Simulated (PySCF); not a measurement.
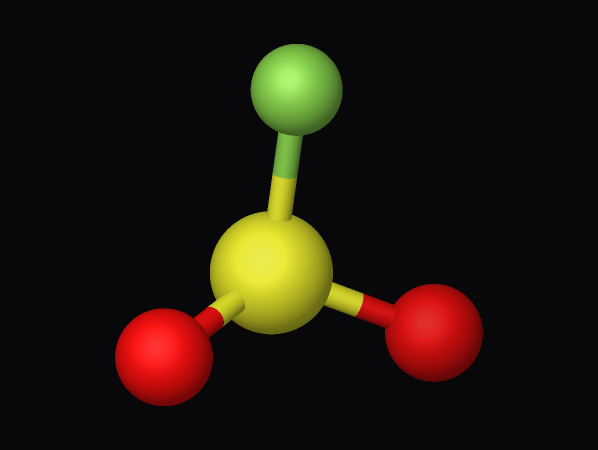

Rendered structure (ball-and-stick style). Colours: sulfur yellow, oxygen red, fluorine green.

The species is neutral and a spin doublet. Computed geometry: PBE0/def2-TZVP optimisation.

Identify the structure.

The molecule is SO₂F. The point group is Cs. It is an open-shell species. Coordination: 1 S trigonal pyramidal.

More results for the same structure follow; atom numbers are the same in all pictures, views and colours differ.

### Geometry

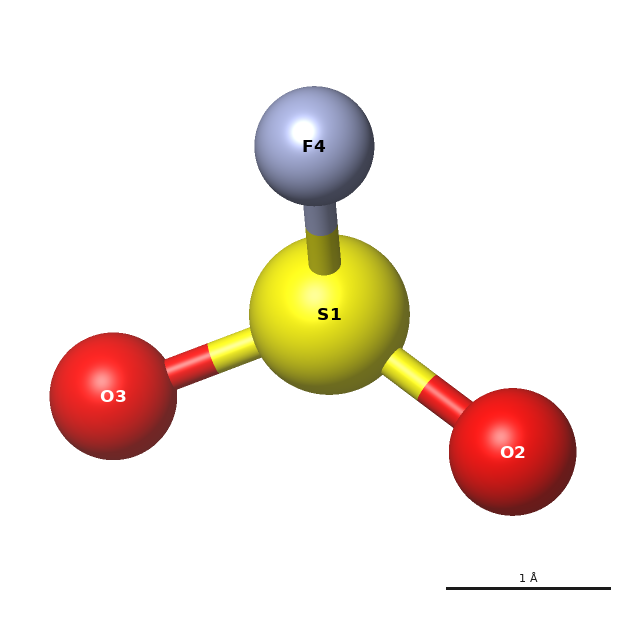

Numbered structure.

Which atoms are bonded, and how long are the bonds?

```tsv
bond	length (Å)
S1–O2	1.432
S1–O3	1.432
S1–F4	1.581
```

### Spin distribution

The questions are on Mulliken spin populations. Level of theory: UKS-based PBE0, S def2-TZVP, O def2-TZVP, F def2-TZVP; non-relativistic; density fitting (PySCF 2.14.0).

Give the Mulliken spin populations atom by atom.

| atom | value (e) |
| --- | --- |
| S1 | 0.45 |
| O2 | 0.24 |
| O3 | 0.24 |
| F4 | 0.08 |

### Electronic properties

Level of theory: UKS-based PBE0, S def2-TZVP, O def2-TZVP, F def2-TZVP; non-relativistic; density fitting (PySCF 2.14.0).

Computed properties:

- dipole moment: 1.22 D
- HOMO energy (Kohn–Sham orbital): −9.16 eV
- ⟨S²⟩ of the determinant: 0.756
- mean static polarisability: 24.7 bohr³
- ideal-gas entropy at 298 K (rigid rotor, harmonic): 281.8 J/(mol K)
- harmonic zero-point energy: 28.0 kJ/mol

### Charges

The questions are on Mulliken charges. Method: UKS-based PBE0, S def2-TZVP, O def2-TZVP, F def2-TZVP; non-relativistic; density fitting (PySCF 2.14.0).

List the Mulliken charges.

| atom | value (e) |
| --- | --- |
| S1 | 0.81 |
| O2 | −0.32 |
| O3 | −0.32 |
| F4 | −0.17 |

Mulliken values depend strongly on the basis set.

Run time: the PySCF run behind this (4 atoms in its input) took 2.6 min of wall time on 4 threads of Arm Neoverse V1. The host was shared with other jobs, which can slow a run.
